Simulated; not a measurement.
System: ZrSn₃O₈, space group Cmmm (No. 65) (cell built by us, not taken from a database).

Structure:
```xyz
12
Lattice="3.3986 -3.3830 0.0000 3.3986 3.3830 0.0000 0.0000 0.0000 6.4436" Properties=species:S:1:pos:R:3 pbc="T T T"
Zr    3.3986    0.0000    0.0000
Sn    0.0000    0.0000    4.8257
O     1.3072    0.0000    0.0000
O     5.4899    0.0000    0.0000
O     3.3986   -1.3197    4.8223
O     3.3986    1.3197    4.8223
Sn    3.3986    0.0000    3.2218
Sn    0.0000    0.0000    1.6179
O     1.3262    0.0000    3.2218
O     5.4709    0.0000    3.2218
O     3.3986   -1.3197    1.6213
O     3.3986    1.3197    1.6213
```

Method: Born effective charges by linear response at the zone centre, in units of the proton charge, Cartesian axes of the given cell; DFT, PBEsol, plane waves, PAW. Level: PBEsol, no spin polarisation.

periodic directions 3; potentials PAW; wave cutoff 420 eV; k mesh 4×4×4.

Describe the result: the mean Born effective charge of each atom. The cases: Zr; Sn 1; O 1; O 2; O 3; O 4; Sn 2; Sn 3; O 5; O 6; O 7; O 8.

The largest in size is that of Zr, 5.64 e, and the charges add up to 0.00 e. O 1 and O 2 are equally anisotropic; for O 1: its diagonal components run from −3.68 to −1.39 e. The Born charge xx, in e, is 5.931 for Zr, 3.907 for Sn 1, −3.676 for O 1, −3.676 for O 2, −1.331 for O 3, −1.331 for O 4, 4.563 for Sn 2, 3.907 for Sn 3, −2.815 for O 5, −2.815 for O 6, −1.331 for O 7 and −1.331 for O 8. The Born charge zz, in e, is 6.283 for Zr, 4.561 for Sn 1, −2.174 for O 1, −2.174 for O 2, −2.780 for O 3, −2.780 for O 4, 4.820 for Sn 2, 4.561 for Sn 3, −2.378 for O 5, −2.378 for O 6, −2.780 for O 7 and −2.780 for O 8.

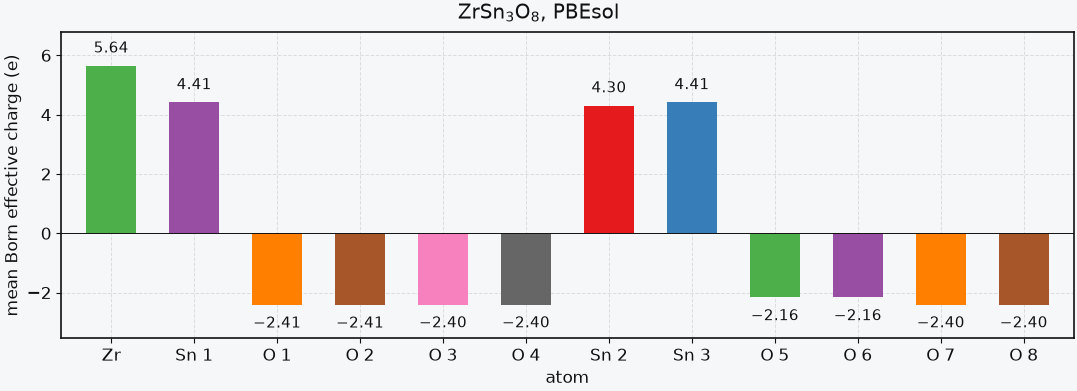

Limits of the calculation: empty bands loosely converged; field response not settled on the k mesh; reference bands not vouched for.

The PBEsol phonon run behind this needed 71 s (wall time) on one NVIDIA H100 GPU, with 2 threads of AMD EPYC 7R13 (Zen 3). The host was shared with other jobs. The program was a development build.
